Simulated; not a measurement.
# BF₉Si₃ (SMILES F[Si](F)(F)B([Si](F)(F)F)[Si](F)(F)F): what the fields show

The calculation's input:

```
crystal:
  periodic: [false, false, false]
  atoms:
    - {symbol: F, position_ang: [-0.020968, 1.828440, -2.385567]}
    - {symbol: Si, position_ang: [-0.638554, 0.490983, -1.827713]}
    - {symbol: F, position_ang: [-0.263417, -0.659280, -2.838030]}
    - {symbol: F, position_ang: [-2.204245, 0.670780, -1.795897]}
    - {symbol: B, position_ang: [0.001697, -0.002792, 0.000315]}
    - {symbol: Si, position_ang: [1.305326, 1.173762, 0.955206]}
    - {symbol: F, position_ang: [0.675807, 2.607784, 1.133791]}
    - {symbol: F, position_ang: [2.625792, 1.283431, 0.101402]}
    - {symbol: F, position_ang: [1.710349, 0.654791, 2.386302]}
    - {symbol: Si, position_ang: [-0.661933, -1.672894, 0.875430]}
    - {symbol: F, position_ang: [-1.387371, -1.298227, 2.223758]}
    - {symbol: F, position_ang: [-1.683935, -2.494115, 0.002240]}
    - {symbol: F, position_ang: [0.561852, -2.617463, 1.183362]}
basis:
  gaussian: {orbitals: def2-TZVPP}
hamiltonian: {xc: pbe0, dispersion: d4}
output: {orbitals: {seedname: orbitals}}
```

Launched as:

```sh
dft run in.yaml --threads 4 --pin off --events-out ev --progress --plain --max-ram 46080MiB --backend cuda --devices 0, --max-vram 37GiB
```

Geometry: PBE0-D4/def2-TZVP.

Level of theory: RKS PBE0-D4/def2-TZVPP.

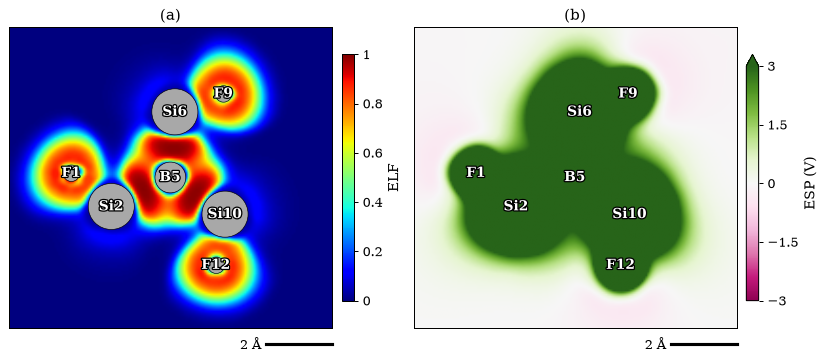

Figure 1. (a) ELF; (b) molecular electrostatic potential on the plane of atoms Si2, B5 and Si10. Grey discs cover the atomic cores in the ELF map.

Read the bonding off the picture.

Answer. Atoms in the plane: F, Si and B. Si–F (1.58 Å): the ELF peaks at about 0.85 in the valence shell of F, 0.6 Å from its nucleus, and is about 0.50 at the midpoint. Si–B (2.00 Å): the ELF peaks at about 1 between the atoms: localised, covalent bonding. The ELF also peaks beside F12, F1 and F9, away from the bonds: lone-pair regions. In this plane, outside the dense part of the molecule, the potential is most negative (−0.4 V) near F1, F9 and F12.

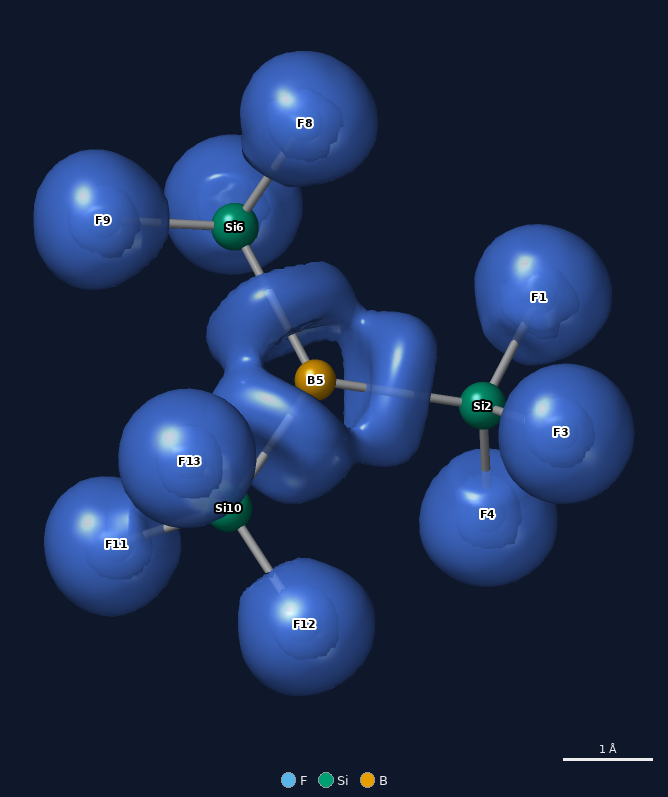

Figure 2. Isosurface of the electron localisation function at 0.75 (blue), seen at a tilt. Only the valence region is drawn (cores and ρ < 0.01 e/Å³ removed).

Identify the bonds, lone pairs and shells in this picture.

Answer. At this value the surface marks out one region on B in which the atom's valence shell and bonds are merged and nine regions wrapped around F (its lone pairs, merged into a ring or cap).

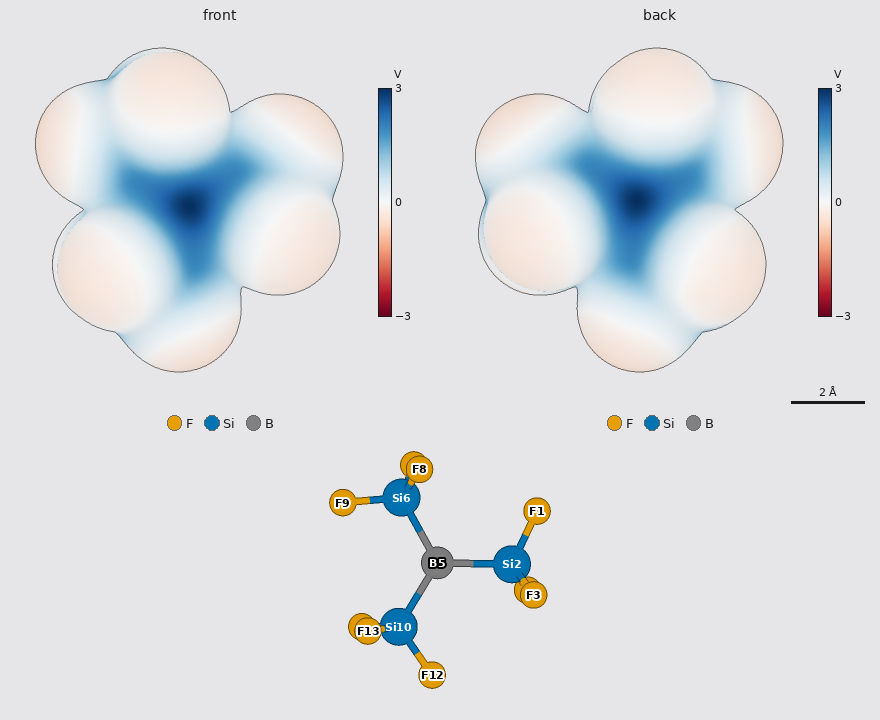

Figure 3. The molecular electrostatic potential painted on the density surface at 0.001 e/bohr³, seen from the front and from behind; red is negative and blue positive. The bare structure is drawn below in the same view.

Describe the electrostatic potential map.

Answer. The most negative region (about −0.4 V) lies over F1, F9 and F12, the most positive (about +2.8 V) over B5.

Time and hardware: the PBE0-D4/def2-TZVPP single point behind this (13 atoms in its input) took 1.9 s (wall time) on one NVIDIA H100 GPU, with 4 threads of AMD EPYC 7R13. The host and GPU were shared, and the program was a development build.
